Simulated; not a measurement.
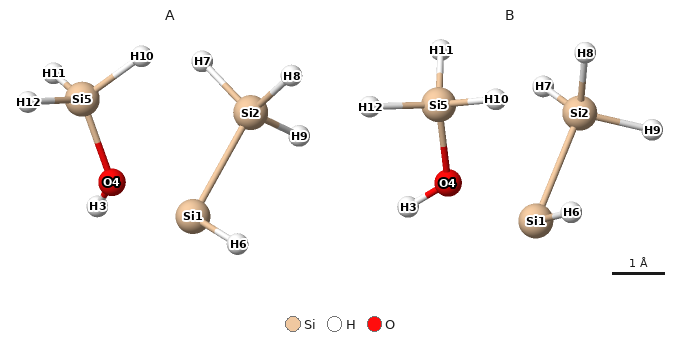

Two geometries of Si$_{3}$H$_{8}$O (started from a transition state, displaced along its imaginary mode), drawn at one scale. One is the start of a relaxation, the other its converged end. The picture is a ball-and-stick view, seen at a tilt.

Computed with RKS PBE0-D4/def2-TZVP. (force threshold 0.005 eV/Å; at most 200 steps)

Question: Which one is relaxed?

Answer: Structure B is the relaxed one. The largest moves after the best rigid fit, 1.08 Å, are those of H10 and H11. Largest moves by element: H 1.08 Å, O 0.35 Å, Si 0.35 Å. Near-neighbour distances that change, for instance: Si1–H3 1.946 → 2.530 Å, Si1–Si5 3.473 → 3.319 Å, H3–O4 0.852 → 0.960 Å, Si1–O4 2.099 → 2.019 Å. Among the angles between lasting bonds that change: Si2–Si1–H6 101.3° → 92.0°, O4–Si5–H12 108.9° → 105.5°, O4–Si5–H10 108.3° → 105.8°. Among other motions, groups turn about O4–Si5 by about 65°. The energy falls by 21.6 kcal/mol in 25 accepted moves (28 points after the start). Largest force component: 7.7 eV/Å at the start, 0.0045 eV/Å at the end. The line search rejected the trial steps at points 5, 12, 17 of the run, counted from 0. Cost: 90 s on 4 threads of Arm Neoverse V2, on a shared host.
